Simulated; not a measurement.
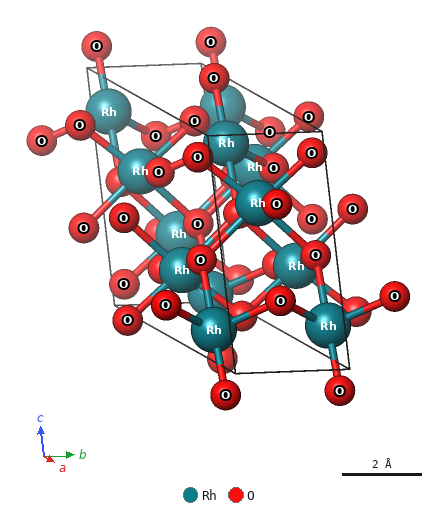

This is the input geometry for a relaxation of a crystal of Rh2O3 (built on the Ga2O3-12 type type). Style: ball-and-stick. Shown: the conventional cell (2 times the calculation's cell), slightly off an axis. Lengths and directions refer to the drawn axes.

These are results of DFT, r2SCAN+rVV10, plane waves, PAW, not measurements.

Input
```yaml
crystal:
  lattice:
    - [6.0594512539, -1.5051936697, -0.7603060705]
    - [6.0594512539, 1.5051936697, -0.7603060705]
    - [-2.0655666448, 0.0, 6.030592157]
  atoms:
    - { symbol: Rh, position: [0.3674691632, 0.3674691632, 0.6696835766] }
    - { symbol: Rh, position: [0.6325308368, 0.6325308368, 0.3303164234] }
    - { symbol: Rh, position: [0.8536385076, 0.8536385076, 0.1421218815] }
    - { symbol: Rh, position: [0.1463614924, 0.1463614924, 0.8578781185] }
    - { symbol: O, position: [0.5341778151, 0.5341778151, 0.7129110441] }
    - { symbol: O, position: [0.4658221849, 0.4658221849, 0.2870889559] }
    - { symbol: O, position: [0.816512479, 0.816512479, 0.4261201994] }
    - { symbol: O, position: [0.183487521, 0.183487521, 0.5738798006] }
    - { symbol: O, position: [0.1090495667, 0.1090495667, 0.1210901865] }
    - { symbol: O, position: [0.8909504333, 0.8909504333, 0.8789098135] }
kpoints:
  mp_grid: { grid: [8, 8, 4] }
hamiltonian:
  xc: r2scan
  dispersion: rvv10
scf:
  occupations: { method: fermi_dirac, width: 0.03 }
relax:
  f_tol: 0.01
  cell: {}
  max_steps: 120
```

Launched with:
```bash
dft run input.yaml --threads 4 --pin off --max-ram 4608MiB --backend cpu --events-out ev --progress --plain --runs-dir out
```

Q: Where does the relaxation end?

A: The largest moves relative to the cell, 0.011 Å, are those of O7 and O8. O7 goes along [1 0 2]. Largest moves by element: O 0.011 Å, Rh 0.008 Å. The drawn cell changes as follows: a 12.214 → 12.206 Å (−0.1 %), b 3.010 → 3.025 Å (+0.5 %), c 6.375 → 6.396 Å (+0.3 %), β 116.1° → 116.2°; the volume changes by +0.7 %. Some distances before and after: Rh3–O10 1.922 → 1.935 Å, Rh3–Rh4 2.816 → 2.825 Å, Rh1–O5 1.931 → 1.940 Å, Rh1–O10 1.947 → 1.953 Å. The space group stays C2/m (No. 12). Over 4 accepted moves (7 points after the start) the energy falls by 0.7 meV per atom. Largest force component: 0.14 eV/Å at the start, 0.0049 eV/Å at the end. Pressure: 1.66 GPa at the start and 0.00 GPa at the end. The line search rejected the trial step at point 3 of the run. The SCF was repeated twice at an unchanged geometry on a basis and grid sized afresh for the cell, which shifted the energy by 0.1 meV per atom at most. Cost: 2.1 min on 4 threads of Arm Neoverse V2 (shared host), peak memory 1.1 GiB.

History of the run:

```csv
step,"E − E(0), meV/atom","largest force component, eV/Å","pressure, GPa","volume, Å³/atom",note
0,0.00,0.1370,1.66,10.528,
1,-0.52,0.0887,0.17,10.592,
2,-0.62,0.0384,-0.15,10.601,
3,-0.60,0.0748,0.24,10.592,rejected
4,-0.65,0.0035,-0.01,10.598,
5,-0.70,0.0035,-0.02,10.598,"same geometry, new basis"
6,-0.70,0.0048,0.00,10.597,
7,-0.70,0.0049,0.00,10.597,"same geometry, new basis"
```

The structure at the end:

```
Rh O
1.0
     6.05428   -1.51230   -0.77153
     6.05428    1.51230   -0.77153
    -2.07239    0.00000    6.05117
Rh O
4 6
Direct
  0.36716 0.36716 0.66999
  0.63284 0.63284 0.33001
  0.85387 0.85387 0.14358
  0.14613 0.14613 0.85642
  0.53488 0.53488 0.71404
  0.46512 0.46512 0.28596
  0.81730 0.81730 0.42779
  0.18270 0.18270 0.57221
  0.10930 0.10930 0.12124
  0.89070 0.89070 0.87876
```
